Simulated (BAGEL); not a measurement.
**AlBH4O (SMILES O[BH][AlH2]) in BAGEL**

Aim: an optimisation with harmonic vibrations of AlBH4O.

Program for the calculation: BAGEL 1.2.2.

### Step 1. The system as given

AlBH4O: 7 atoms, total charge 0, spin state singlet. SMILES: `O[BH][AlH2]`. The shape comes from a force field and isn't a relaxed structure. The run starts from this shape.

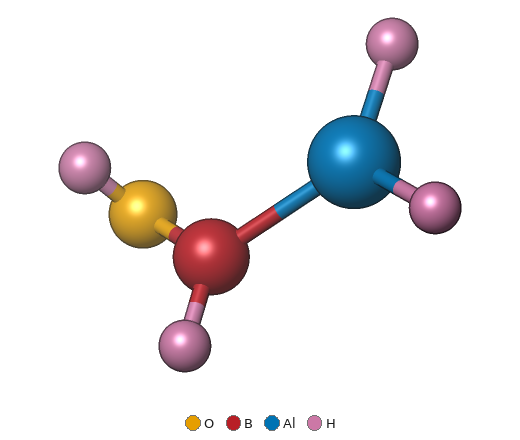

Viewed from a chosen angle; oxygen amber, boron red, aluminium blue, hydrogen pink.

### Step 2. The run

Input file job.json:

```json
{ "bagel" : [

{
  "title" : "molecule",
  "basis" : "svp",
  "df_basis" : "qzvpp-jkfit",
  "angstrom" : true,
  "geometry" : [
    { "atom" : "O", "xyz" : [   -1.651500,    0.265100,   -0.654900 ] },
    { "atom" : "B", "xyz" : [   -0.253500,    0.194800,   -0.791900 ] },
    { "atom" : "Al", "xyz" : [    0.888600,    0.000600,    0.885200 ] },
    { "atom" : "H", "xyz" : [   -1.953700,   -0.612900,   -0.714200 ] },
    { "atom" : "H", "xyz" : [    0.258500,    0.223100,   -1.875500 ] },
    { "atom" : "H", "xyz" : [    0.237800,   -0.023700,    2.340500 ] },
    { "atom" : "H", "xyz" : [    2.535000,   -0.115000,    0.765100 ] }
  ]
},
{
  "title" : "optimize",
  "hess_update" : "bfgs",
  "internal" : false,
  "redundant" : true,
  "maxiter" : 40,
  "method" : [
    {
      "title" : "mp2",
      "charge" : 0,
      "ncore" : 7,
      "aux_basis" : "cc-pvdz-ri"
    }
  ]
},
{
  "title" : "hessian",
  "method" : [
    {
      "title" : "scf",
      "charge" : 0,
      "ncore" : 7,
      "aux_basis" : "cc-pvdz-ri"
    }
  ]
}

]}
```

The run is started by

```
$ BAGEL_NUM_THREADS=1 BAGEL job.json > job.out
```

Log:

```text
* using 1 threads per process

  ===============================================================
  ===============================================================

  *** Geometry ***

  { "atom" : "O", "xyz" : [     -3.120883,      0.500966,     -1.237582 ] },
  { "atom" : "B", "xyz" : [     -0.479046,      0.368119,     -1.496474 ] },
  { "atom" : "Al", "xyz" : [      1.679211,      0.001134,      1.672786 ] },
  { "atom" : "H", "xyz" : [     -3.691958,     -1.158213,     -1.349642 ] },
  { "atom" : "H", "xyz" : [      0.488494,      0.421598,     -3.544181 ] },
  { "atom" : "H", "xyz" : [      0.449377,     -0.044787,      4.422904 ] },
  { "atom" : "H", "xyz" : [      4.790456,     -0.217319,      1.445829 ] },

  Number of auxiliary basis functions:      352

  Since a DF basis is specified, we compute 2- and 3-index integrals:
    o Being stored without compression. Storage requirement is 0.012 GB

  Number of basis functions:       66
  Number of electrons      :       30

    * METHOD: MOLECULE                             0.11

    * Use approximate Hessian for optimization

  *** RHF ***

  === Nuclear Repulsion ===
    78.0943722848

      * DIIS with orbital gradients will be used.

[... 6 lines left out ...]
    * SCF iteration converged.
[... 1 line left out ...]
    * Permanent dipole moment:
[... 13 lines left out ...]
      MP2 correlation energy:   -0.3311288639
[... 1 line left out ...]
    * Permanent dipole moment: MP2 unrelaxed
[... 10 lines left out ...]
    * Permanent dipole moment: MP2 relaxed
[... 24 lines left out ...]
    o Atom   5
        x         -0.0020524649
        y          0.0010378098
        z          0.0014454083
    o Atom   6
        x          0.0153880041
        y         -0.0003621218
        z         -0.0029925187

  === Convergence status ===

                         Maximum     Tolerance   Converged?
  * Gradient            0.038574      0.000300           No
  * Displacement        0.038287      0.001200           No
  * Energy change    -343.936632      0.000001           No

  *** Geometry optimization started ***
     iter         energy               grad rms       time

      1       -343.93663155          0.01896906        1.54
      2       -343.94076355          0.00878213        1.55
      3       -343.94242958          0.00631559        1.54
[... 35 lines of this table left out ...]
     39       -343.97622054          0.00101233        1.52

  *** Geometry ***

  { "atom" : "O", "xyz" : [     -3.037308,      0.491541,     -1.198205 ] },
  { "atom" : "B", "xyz" : [     -0.500069,      0.384010,     -1.629521 ] },
  { "atom" : "Al", "xyz" : [      1.700472,     -0.123623,      1.789664 ] },
  { "atom" : "H", "xyz" : [     -3.965220,      0.726104,     -2.754749 ] },
  { "atom" : "H", "xyz" : [      0.224393,      0.528865,     -3.808078 ] },
  { "atom" : "H", "xyz" : [      0.328044,      0.200067,      4.426312 ] },
  { "atom" : "H", "xyz" : [      4.609272,     -0.835972,      1.942219 ] },

    * METHOD: OPTIMIZE                            59.36

  The Hessian will be computed with central gradient differences (analytical gradients)
  Finite difference displacement (dx) is 0.00100000 bohr
  ERROR: EXCEPTION RAISED:  SCF : unknown method
```

Wall time 60 s (1 thread of Arm Neoverse V1, shared host); peak memory 0.15 GiB.

### Step 3. What went wrong

The job broke off with an error.

The telling line is `ERROR: EXCEPTION RAISED:  SCF : unknown method`. The fault: the input text is malformed or holds a word that the program doesn't know.
